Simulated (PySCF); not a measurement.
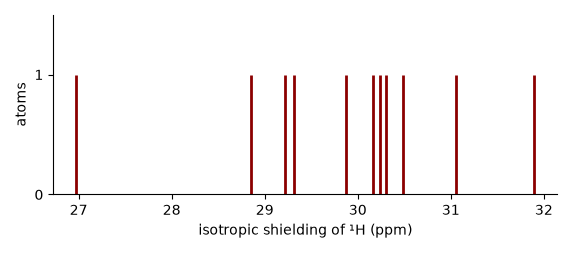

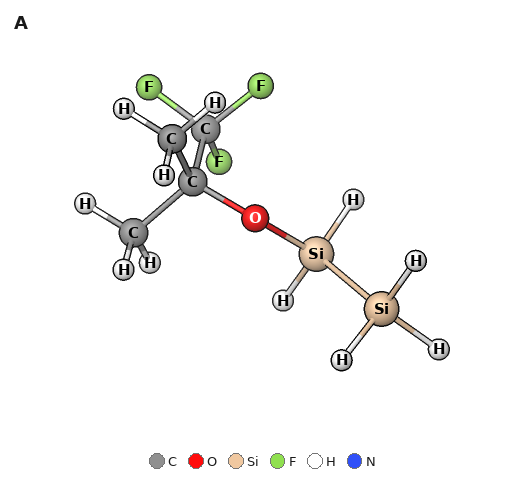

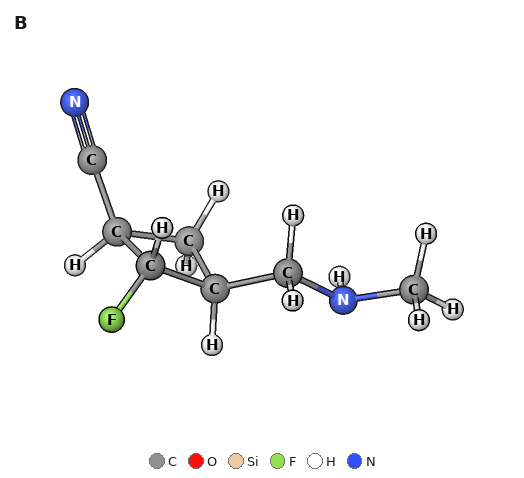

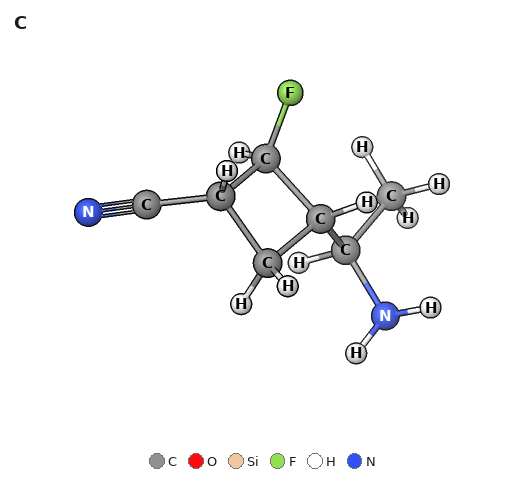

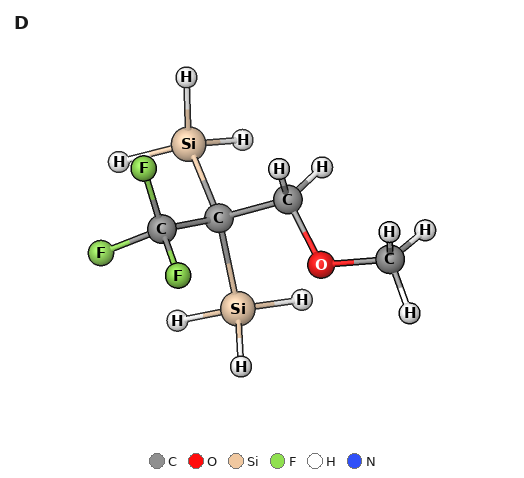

The sticks are computed shieldings of one of the molecules, for one fixed geometry (GFN2-xTB) with near-equal lines merged to their mean. Low shielding means a high chemical shift. Method: GIAO PBE0/pcSseg-1 NMR shielding, non-relativistic, gas phase (PySCF 2.14.0).

> Match the spectrum to a structure.

C, `C[C@@H](N)[C@@H]1C[C@H](C#N)[C@H]1F`. Its 11 H atoms give lines at 26.97, 28.86, 29.22, 29.32, 29.87, 30.16, 30.24, 30.31, 30.49, 31.05, 31.90 ppm.

The geometry is semi-empirical. Around Si such bond lengths and angles can be off by a tenth of an ångström or more and by several degrees, and values that hang on the shape move with them.

Time and hardware: 4 timed runs behind this (PBE0/pcSseg-1 NMR shielding; inputs of 21 atoms) took 38 to 86 s of wall time each, on one thread of Arm Neoverse V2. The hosts were shared, so the times are rough.
